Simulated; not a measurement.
**AgO2: one candidate structure**

Aim: relax AgO2 from this start, fluorite type (Fm-3m, No. 225), and see where it ends.

Program: an electronic-structure code. Level of theory: DFT PBE, scalar-relativistic, plane waves, PAW. These are calculated values, not measurements.

1 further run of the same task is left out (set aside as unsound or not needed).

## 1. The system as given

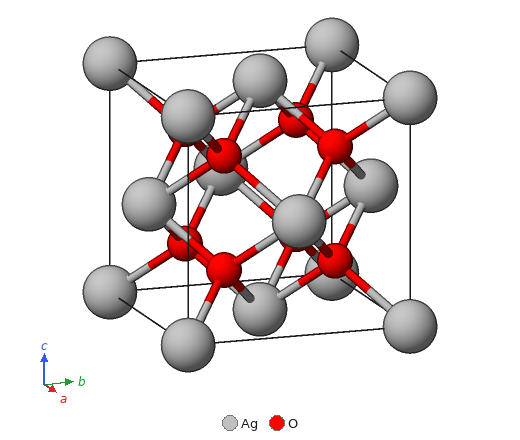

The starting structure, seen slightly off an axis (silver light grey, oxygen red). Atoms on the faces are drawn again on the opposite ones. The cell drawn here is the conventional one.

Structure file:

```
CELL_PARAMETERS angstrom
0.00000 2.56906 2.56906
2.56906 0.00000 2.56906
2.56906 2.56906 0.00000
ATOMIC_POSITIONS crystal
Ag 0.00000 0.00000 0.00000
O 0.25000 0.25000 0.25000
O 0.75000 0.75000 0.75000
```

## 2. Probe: one point at the start

Contents of input.yaml:

```yaml
crystal:
  lattice:
    - [0.0, 2.5690596254, 2.5690596254]
    - [2.5690596254, 0.0, 2.5690596254]
    - [2.5690596254, 2.5690596254, 0.0]
  atoms:
    - { symbol: Ag, position: [0.0, 0.0, 0.0] }
    - { symbol: O, position: [0.25, 0.25, 0.25] }
    - { symbol: O, position: [0.75, 0.75, 0.75] }
basis:
  ecutwfc: 420
kpoints:
  mp_grid: { grid: [6, 6, 6] }
hamiltonian:
  xc: pbe
scf:
  occupations: { method: gaussian, width: 0.1 }
  lower_state_search: "off"
output:
  forces: true
  stress: true
  eigenvalues: true
```

Command:

```console
$ dft run input.yaml --threads 1 --pin off --max-ram 2560MiB --backend cpu --events-out ev --progress --plain --runs-dir out
```

The log of the run (excerpt; [...] marks lines left out):

```text
[...]
SCF converged after 7 iterations
Free energy (F): -8718.837943 eV
[...]
E sigma→0 (E₀):  -8718.824522 eV
Entropy (-TS):   -0.026842 eV (-8.947 meV/atom)
Fermi energy:    10.685061 eV
[...]
--- Forces (eV/Å), atoms counted from 1 ---
  atom   1  Ag     0.00000000     0.00000000     0.00000000
  atom   2  O     -0.00000000     0.00000000    -0.00000000
  atom   3  O      0.00000000    -0.00000000     0.00000000
[...]
--- Stress (GPa, compression-positive) ---
        1.876702      -0.000000      -0.000000
        0.000000       1.876702       0.000000
        0.000000       0.000000       1.876702
  P = ⅓ Tr σ = 1.8767 GPa (18.767 kbar)
--- Band table (eV; the first three rows and the last of 16) ---
  k-point 0: bands = ["-81.6883", "-45.1011", "-45.1011", "-45.1011", "-8.3131", "-5.5705", "3.8944", "3.8944", "3.8944", "6.5118", "6.5118", "9.3351", "9.3351", "9.3351", "10.9508", "10.9508", "10.9508", "15.2305", "22.5061", "22.5061"]
[...]
```

Run time: 1.3 s. Hardware: 1 thread of Intel Xeon Platinum 8488C (Sapphire Rapids), shared host; peak memory 0.32 GiB.

Read-out: pressure 1.9 GPa, largest force 0.00 eV/Å, gap on this mesh none (metal). The gap decides the next run's mesh: 16×16×16 points.

## 3. Relaxing cell and atoms

Contents of input.yaml:

```yaml
crystal:
  lattice:
    - [0.0, 2.5690596254, 2.5690596254]
    - [2.5690596254, 0.0, 2.5690596254]
    - [2.5690596254, 2.5690596254, 0.0]
  atoms:
    - { symbol: Ag, position: [0.0, 0.0, 0.0], spin: 0.27 }
    - { symbol: O, position: [0.25, 0.25, 0.25], spin: 0.43 }
    - { symbol: O, position: [0.75, 0.75, 0.75], spin: 0.43 }
basis:
  ecutwfc: 420
kpoints:
  mp_grid: { grid: [16, 16, 16] }
hamiltonian:
  xc: pbe
scf:
  occupations: { method: gaussian, width: 0.1 }
output:
  forces: true
  stress: true
  eigenvalues: true
  populations: true
magnetization:
  spin_polarized: true
relax:
  adjacent_minimum: "off"
  f_tol: 0.01
  max_steps: 80
  cell: { stress_tol: 0.05 }
```

Command:

```console
$ dft run input.yaml --threads 1 --pin off --max-ram 2560MiB --backend cpu --events-out ev --progress --plain --runs-dir out
```

The log of the run:

```text
Warning: RAYON_NUM_THREADS=1 ignored (pool sized by the plan → 1); use --threads N
Engine: dft, x86_64-unknown-linux-gnu
Pseudopotentials: kind: paw
Pseudopotential: Ag, paw, valence charge 19, recommended cutoff 420 eV (normal), Ag.paw
Pseudopotential: O, paw, valence charge 6, recommended cutoff 420 eV (normal), O.paw
Functional definition: PBE
  parameter kappa = 0.804
  parameter beta = 0.06672455060314922
  exchange = pbe_x(kappa = kappa, mu = beta*pi^2/3)
  correlation = pbe_c(beta = beta)
Crystal: 3 atoms, lattice volume = 33.912 Å³
Basis set: ecut = 420 eV, 645 PW (Γ), exchange–correlation on 50×50×50 points (8 copies of the dense FFT grid, shifted against one another)
Bands: 21, of which v1, the nominal top of the filled ones, is band 16 counted from 1 (15 counted from 0)
Symmetry: 48 space group operations
Space group: Fm-3m (ITA 225), of the structure as read, at distance tolerance 3.2e-5 Å
Magnetic group: BNS 225.116 (UNI 1618), of the structure as read, at distance tolerance 3.2e-5 Å
k-points: 145 of 4096
Non-local potential: Ag, projectors of the file, l = 0: 3, l = 1: 2, l = 2: 2, l = 3: 1
Non-local potential: O, projectors of the file, l = 0: 2, l = 1: 2, l = 2: 1
PAW form: soft (Blöchl's): semilocal exchange-correlation on the pseudo side does not see the compensation charge
PAW one-centre angular grid: Ag, 590 points (default); XC on 64 Gauss nodes
PAW one-centre angular grid: O, 110 points (default); XC on 64 Gauss nodes
Initial density: superposition of atomic densities (chi_scale 0.1, normalization cell, long waves kept (reshape's long-wave potential 0.00 eV rms))
Starting moments: Σ|m| = 1.13 μB on 3 of 3 sites
Initial wavefunctions: pseudopotential atomic-orbital guess
Functional: x = pbe(κ = 0.804, μ = 0.2195149727645171), c = pbe(β = 0.06672455060314922)
SCF iter   1: F=—  HF=-8718.926362 eV  |F-HF|=—  |Δ(HF+E_count)|=         —  Δρ=4.44e-2 (↑2.80e-2 ↓4.44e-2)  dr2=1.18e0  dr2_m=7.43e-2  M=1.338 μB ∫|m|=1.347 μB  β_m=1.00  ethr=3.10e-3  ⟨swp⟩=4.3  Hψ=23768  notcnv=0
preconditioner: auto → Kerker (q_TF=auto, 2.688 Å⁻¹)  [metal: Δε(μ)=0.004 eV  Ē_g=14.779 eV  σ=0.100 eV  W_gap=0.02  n_scr=14 (ndim 8)  ℏωp=30.6 eV  f_vac=0.050  D(μ)=4.70/eV (n_scr^D=64)]
spin=Collinear: Kerker preconditioning applied to the charge; magnetization (m = ρ↑ − ρ↓) channel mixes plain (no charge-response kernel on spin).
SCF iter   2: F=—  HF=-8718.758633 eV  |F-HF|=—  |Δ(HF+E_count)|=   1.68e-1  Δρ=1.29e-2 (↑1.24e-2 ↓1.29e-2)  dr2=6.25e-2  dr2_m=2.59e-3  M=1.308 μB ∫|m|=1.339 μB  β_m=0.30  ethr=3.10e-3  ⟨swp⟩=2.0  Hψ=9748  notcnv=0  defer=122
SCF iter   3: F=—  HF=-8718.810821 eV  |F-HF|=—  |Δ(HF+E_count)|=   5.22e-2  Δρ=1.02e-2 (↑7.64e-3 ↓1.02e-2)  dr2=4.01e-2  dr2_m=2.54e-3  M=1.281 μB ∫|m|=1.316 μB  β_m=0.30  ethr=2.02e-4  ⟨swp⟩=2.2  Hψ=9749  notcnv=0  defer=122
SCF iter   4: F=—  HF=-8718.851365 eV  |F-HF|=—  |Δ(HF+E_count)|=   4.05e-2  Δρ=5.49e-3 (↑5.49e-3 ↓4.27e-3)  dr2=1.93e-2  dr2_m=1.60e-3  M=1.320 μB ∫|m|=1.355 μB  β_m=0.30  ethr=1.29e-4  ⟨swp⟩=2.0  Hψ=11937  notcnv=0  defer=122
SCF iter   5: F=—  HF=-8718.857605 eV  |F-HF|=—  |Δ(HF+E_count)|=   6.24e-3  Δρ=2.55e-3 (↑2.26e-3 ↓2.55e-3)  dr2=1.81e-3  dr2_m=1.11e-3  M=1.308 μB ∫|m|=1.346 μB  β_m=0.30  ethr=6.23e-5  ⟨swp⟩=1.8  Hψ=8540  notcnv=0  defer=122
SCF iter   6: F=—  HF=-8718.863433 eV  |F-HF|=—  |Δ(HF+E_count)|=   5.83e-3  Δρ=2.48e-3 (↑2.48e-3 ↓1.30e-3)  dr2=1.34e-3  dr2_m=9.82e-4  M=1.329 μB ∫|m|=1.368 μB  β_m=1.00  ethr=5.84e-6  ⟨swp⟩=2.1  Hψ=11251  notcnv=0  defer=122
SCF iter   7: F=—  HF=-8718.864371 eV  |F-HF|=—  |Δ(HF+E_count)|=   9.39e-4  Δρ=1.00e-3 (↑9.28e-4 ↓1.00e-3)  dr2=6.74e-4  dr2_m=7.65e-5  M=1.335 μB ∫|m|=1.377 μB  β_m=1.00  ethr=4.31e-6  ⟨swp⟩=2.3  Hψ=9762  notcnv=0  defer=122
SCF iter   8: F=—  HF=-8718.865265 eV  |F-HF|=—  |Δ(HF+E_count)|=   8.94e-4  Δρ=6.89e-4 (↑5.29e-4 ↓6.89e-4)  dr2=5.92e-5  dr2_m=1.02e-4  M=1.348 μB ∫|m|=1.391 μB  β_m=1.00  ethr=2.17e-6  ⟨swp⟩=2.3  Hψ=9072  notcnv=0  defer=122
SCF iter   9: F=—  HF=-8718.865794 eV  |F-HF|=—  |Δ(HF+E_count)|=   5.28e-4  Δρ=4.24e-4 (↑4.07e-4 ↓4.24e-4)  dr2=2.64e-6  dr2_m=5.27e-5  M=1.358 μB ∫|m|=1.401 μB  β_m=1.00  ethr=1.91e-7  ⟨swp⟩=2.0  Hψ=10435  notcnv=0  defer=122
SCF iter  10: F=—  HF=-8718.866110 eV  |F-HF|=—  |Δ(HF+E_count)|=   3.16e-4  Δρ=4.15e-4 (↑3.87e-4 ↓4.15e-4)  dr2=7.25e-6  dr2_m=4.85e-5  M=1.367 μB ∫|m|=1.411 μB  β_m=0.30  ethr=8.51e-9  ⟨swp⟩=2.1  Hψ=10134  notcnv=0  defer=122
Mixer restart at iter 10: flushing history
spin-set hold released at iteration 10 (site moments contracting): the magnetisation degrees of freedom join the quasi-Newton model from the next iteration; the mixer history was flushed
SCF iter  11: F=—  HF=-8718.866371 eV  |F-HF|=—  |Δ(HF+E_count)|=   2.61e-4  Δρ=4.90e-4 (↑4.84e-4 ↓4.90e-4)  dr2=4.72e-6  dr2_m=7.29e-5  M=1.372 μB ∫|m|=1.417 μB  β_m=0.47  ethr=8.51e-9  ⟨swp⟩=2.0  Hψ=10360  notcnv=0  defer=122
SCF iter  12: F=—  HF=-8718.866742 eV  |F-HF|=—  |Δ(HF+E_count)|=   3.71e-4  Δρ=5.67e-4 (↑5.42e-4 ↓5.67e-4)  dr2=1.09e-5  dr2_m=9.39e-5  M=1.391 μB ∫|m|=1.437 μB  β_m=0.55  ethr=8.51e-9  ⟨swp⟩=3.0  Hψ=12251  notcnv=0  defer=122
SCF iter  13: F=—  HF=-8718.867008 eV  |F-HF|=—  |Δ(HF+E_count)|=   2.67e-4  Δρ=3.21e-4 (↑3.21e-4 ↓2.19e-4)  dr2=5.43e-5  dr2_m=9.95e-6  M=1.407 μB ∫|m|=1.455 μB  β_m=0.61  ethr=8.51e-9  ⟨swp⟩=3.2  Hψ=12598  notcnv=0  defer=122
SCF iter  14: F=—  HF=-8718.867023 eV  |F-HF|=—  |Δ(HF+E_count)|=   1.49e-5  Δρ=8.57e-5 (↑5.49e-5 ↓8.57e-5)  dr2=8.76e-7  dr2_m=1.46e-6  M=1.421 μB ∫|m|=1.469 μB  β_m=0.80  ethr=8.51e-9  ⟨swp⟩=2.6  Hψ=10850  notcnv=0  defer=122
SCF iter  15: F=—  HF=-8718.867024 eV  |F-HF|=—  |Δ(HF+E_count)|=   1.21e-6  Δρ=2.22e-5 (↑1.68e-5 ↓2.22e-5)  dr2=5.48e-8  dr2_m=1.12e-7  M=1.423 μB ∫|m|=1.472 μB  β_m=0.90  ethr=3.23e-10  ⟨swp⟩=4.7  Hψ=24404  notcnv=0
iter 16 did not close the SCF: its close was put off until two iterations running show no level that it waits for move by more than its bar (scf_convergence_deferred on its scf_iter line)
SCF iter  16: F=-8718.867024 eV  HF=-8718.867024 eV  |F-HF|=4.67e-10  |Δ(HF+E_count)|=   1.18e-7  Δρ=2.66e-6 (↑1.46e-6 ↓2.66e-6)  dr2=8.64e-9  dr2_m=2.87e-10  M=1.424 μB ∫|m|=1.473 μB  β_m=0.95  ethr=1.77e-10  ⟨swp⟩=4.7  Hψ=22182  notcnv=0
SCF iter  17: F=-8718.867024 eV  HF=-8718.867024 eV  |F-HF|=1.74e-9  |Δ(HF+E_count)|=   2.44e-9  Δρ=1.15e-6 (↑1.15e-6 ↓9.71e-7)  dr2=1.24e-9  dr2_m=9.14e-11  M=1.424 μB ∫|m|=1.473 μB  ethr=2.79e-11  ⟨swp⟩=1.3  Hψ=15636  notcnv=0
SCF 1 converged in 17 iterations: F = -8718.867024 eV  dr2 = 1.24e-9
relax step   1: F+E_penalty+E_count = -8718.86702437 eV  Δ(F+E_penalty+E_count) = +0.000e0 eV  max|allowed force component| = 6.168e-18 eV/Å  Δτ_max = 0.0000 Å  P = +4.692 GPa  Ω = 33.912 Å³  (17 SCF iters, dr2 threshold 1.00e-7 eV, accepted)
[... 17 lines left out ...]
relax step   2: F+E_penalty+E_count = -8718.88033621 eV  Δ(F+E_penalty+E_count) = -1.331e-2 eV  max|allowed force component| = 1.079e-17 eV/Å  Δτ_max = 0.0000 Å  P = +1.980 GPa  Ω = 34.745 Å³  energy of the carried Pulay correction = -3.796e-3 eV  (9 SCF iters, dr2 threshold 3.00e-7 eV, accepted)
[... 16 lines left out ...]
relax step   3: F+E_penalty+E_count = -8718.88083555 eV  Δ(F+E_penalty+E_count) = -4.993e-4 eV  max|allowed force component| = 1.388e-17 eV/Å  Δτ_max = 0.0000 Å  P = -0.320 GPa  Ω = 35.380 Å³  energy of the carried Pulay correction = -6.626e-3 eV  (8 SCF iters, dr2 threshold 3.00e-7 eV, accepted)
[... 12 lines left out ...]
relax step   4: F+E_penalty+E_count = -8718.88131867 eV  Δ(F+E_penalty+E_count) = -4.831e-4 eV  max|allowed force component| = 3.195e-17 eV/Å  Δτ_max = 0.0000 Å  P = +0.009 GPa  Ω = 35.290 Å³  energy of the carried Pulay correction = -6.229e-3 eV  (6 SCF iters, dr2 threshold 2.55e-7 eV, accepted)
[... 12 lines left out ...]
relax step   5: F+E_penalty+E_count = -8718.88910618 eV  Δ(F+E_penalty+E_count) = -7.788e-3 eV  max|allowed force component| = 1.079e-17 eV/Å  Δτ_max = 0.0000 Å  P = +0.350 GPa  Ω = 35.290 Å³  stress off target by 3.50e-1 GPa  SCF on the basis re-selected at this cell (its energy is not comparable with the rows above)  (7 SCF iters)
[... 13 lines left out ...]
relax step   6: F+E_penalty+E_count = -8718.88879634 eV  Δ(F+E_penalty+E_count) = +3.098e-4 eV  max|allowed force component| = 2.159e-17 eV/Å  Δτ_max = 0.0000 Å  P = +0.018 GPa  Ω = 35.385 Å³  energy of the carried Pulay correction = -4.193e-4 eV  (6 SCF iters, dr2 threshold 3.00e-7 eV, accepted)
[... 9 lines left out ...]
relax step   7: F+E_penalty+E_count = -8718.88922589 eV  Δ(F+E_penalty+E_count) = -4.295e-4 eV  max|allowed force component| = 1.118e-17 eV/Å  Δτ_max = 0.0000 Å  P = +0.026 GPa  Ω = 35.385 Å³  stress off target by 2.61e-2 GPa  SCF on the basis re-selected at this cell (its energy is not comparable with the rows above)  (6 SCF iters)
basis re-selected at this cell: Δ(F+E_penalty+E_count) = -4.295e-4 eV, ΔP = +0.008 GPa vs the last step (what re-selecting the basis moved, of the pressure what is left beyond the Pulay correction that the steps carried, after the strain that the cell walked since its last selection, with what the two solves' SCF thresholds leave and, on support functions, any second-order correction that the steps lacked; it is no measure of the basis error at this ecutwfc). This SCF's stress stands 2.61e-2 GPa from its target on what of the cell is left free (relax.cell.stress_tol is 5.00e-2 GPa) and its largest allowed force component is 1.12e-17 eV/Å (relax.f_tol is 1.00e-2 eV/Å): within both
SCF converged after 6 iterations
Magnetization: 1.7934 μB (16.3967 up, 14.6033 down)
Absolute magnetization: 1.8562 μB (∫|ρ↑−ρ↓|, with the PAW one-centre terms)
Spin contamination: 0.0083 ħ² per cell (⟨S²⟩ above its minimum at these occupations)
Per-site moments (μB) at R_I (Å): [(0.415606979207481, 0.9308628783740397), (0.6819187991234122, 0.9308628783740397), (0.6819187991234121, 0.9308628783740397)]
Free energy (F): -8718.889226 eV
Harris-Foulkes:  -8718.889226 eV  (|F-HF|=7.28e-12)
Internal energy: -8718.859705 eV  (E = F + TS)
E sigma→0 (E₀):  -8718.874465 eV
Entropy (-TS):   -0.029521 eV (-9.840 meV/atom)
Fermi energy:    9.637055 eV
--- Per-component energies (eV) ---
  E_band       = -346.457229
  E_kinetic    = 863.262811
  E_local      = -3229.506932  (includes V_loc(G=0)·N_el)
  E_nonlocal   = 177.581951
  E_hartree    = 1367.503540
  E_xc         = -328.284784
  E_vxc        = -417.683405  (∫ρ·V_xc dr)
  E_paw        = -4213.144843  (= ΣΔE_a)
  E_vpaw       = -475.123528  (= ΣTr[D̂ρ^β])
  E_aug_tail   = 0.004920  (compensation charges beyond the density's cutoff)
  E_ewald      = -3356.276369
  E_smearing   = -0.029521  (= −TS)
  E_closure    = -0.000000  (closes the sum)
  Σ components = -8718.889226   (vs F -8718.889226, Δ=0.00e0)
--- Forces (eV/Å), atoms counted from 1 ---
  atom   1  Ag    -0.00000000     0.00000000     0.00000000
  atom   2  O      0.00000000    -0.00000000    -0.00000000
  atom   3  O     -0.00000000     0.00000000     0.00000000
  max |Σ_I F_I| component: 1.16e-18 eV/Å
--- Stress (GPa, compression-positive) ---
        0.026086       0.000000       0.000000
        0.000000       0.026086       0.000000
        0.000000       0.000000       0.026086
  P = ⅓ Tr σ = 0.0261 GPa (0.261 kbar)
--- Band table (eV; the first three rows and the last of 290) ---
  k-point 0 ↑: bands = ["-82.2219", "-45.6505", "-45.6505", "-45.6505", "-9.3511", "-6.9675", "3.2259", "3.2259", "3.2259", "6.0008", "6.0008", "7.9849", "7.9849", "7.9849", "9.7236", "9.7236", "9.7236", "14.0469", "21.6007", "21.6007", "21.6007"]
  k-point 1 ↑: bands = ["-82.2219", "-45.6508", "-45.6505", "-45.6505", "-9.3250", "-6.9966", "3.2503", "3.2503", "3.2996", "5.9771", "5.9771", "7.8541", "7.9774", "7.9774", "9.6660", "9.7083", "9.7083", "14.1943", "21.4361", "21.6878", "21.6878"]
  k-point 2 ↑: bands = ["-82.2218", "-45.6516", "-45.6506", "-45.6506", "-9.2486", "-7.0799", "3.3200", "3.3200", "3.5124", "5.9165", "5.9165", "7.5181", "7.9437", "7.9437", "9.4763", "9.6716", "9.6716", "14.6062", "21.0469", "21.9426", "21.9426"]
  k-point 144 ↓: bands = ["-81.8278", "-45.2645", "-45.2645", "-45.2619", "-6.9426", "-6.9426", "4.3269", "4.5975", "5.6532", "5.7641", "5.7641", "6.6999", "7.6294", "8.8666", "8.8666", "9.7358", "10.9703", "19.2998", "20.9530", "22.7285", "22.7285"]
--- Relaxed structure (5 steps of the walk, 5 accepted, 2 SCFs on fresh bases) ---
  F+E_penalty+E_count = -8718.88922589 eV   max|allowed force component| = 1.118e-17 eV/Å   (the final SCF, on the basis selected at the relaxed cell)
  cell:  # Å, volume = 35.3853 Å³
    - [1.8789288036911876e-34, 2.6057402831897294, 2.6057402831897294]
    - [2.6057402831897294, -8.82137319851143e-34, 2.6057402831897294]
    - [2.6057402831897294, 2.6057402831897294, -5.095372032895589e-34]
  atoms:
    - { symbol: Ag, position: [-3.946998890530266e-35, 6.269767777522728e-35, 4.3504635614979644e-35] }
    - { symbol: O, position: [0.25, 0.25, 0.25] }
    - { symbol: O, position: [0.75, 0.75, 0.75] }
--- Löwdin populations: 3 sites ---
  site symbol       q [e]    m [muB]
     0     Ag     17.6975     0.3409
     1      O      6.5897     0.7329
     2      O      6.5897     0.7329
  spilling = 0.003973 (of n_electrons = 31.000000)
```

Run time: 73 s. Hardware: 1 thread of Intel Xeon Platinum 8488C (Sapphire Rapids), shared host; peak memory 0.48 GiB.

Step by step:

```csv
step,E - E(step 1) (eV/cell),largest force component (eV/Å),pressure (GPa),volume (Å³)
1,0.0000,0.0000,4.69,33.91
2,-0.0133,0.0000,1.98,34.75
3,-0.0138,0.0000,-0.32,35.38
4,-0.0143,0.0000,0.01,35.29
5,-0.0221,0.0000,0.35,35.29
6,-0.0218,0.0000,0.02,35.39
7,-0.0222,0.0000,0.03,35.39
```

Step 1 is the start. Steps 5, 7 each repeat the geometry before them on a plane-wave basis chosen anew, so the energy can jump there without any move.

Lengths and angles in the start's conventional setting:

|  | before | after | change |
| --- | --- | --- | --- |
| a (Å) | 5.138 | 5.211 | +1.4 % |
| b (Å) | 5.138 | 5.211 | +1.4 % |
| c (Å) | 5.138 | 5.211 | +1.4 % |
| volume (Å³/atom) | 11.30 | 11.80 | +4.3 % |
| shortest distance (Å) | 2.225 | 2.257 | +1.4 % |
| space group (0.01 Å) | Fm-3m | Fm-3m | same |

The run keeps the 48 symmetry operations of the start, so it could not have lowered the symmetry.

Site by site:

```csv
atom,moment in the atom's sphere (μB),Löwdin electrons
Ag1,0.42,17.70
O2,0.68,6.59
O3,0.68,6.59
```

(Part 1 of 3 ends here.)
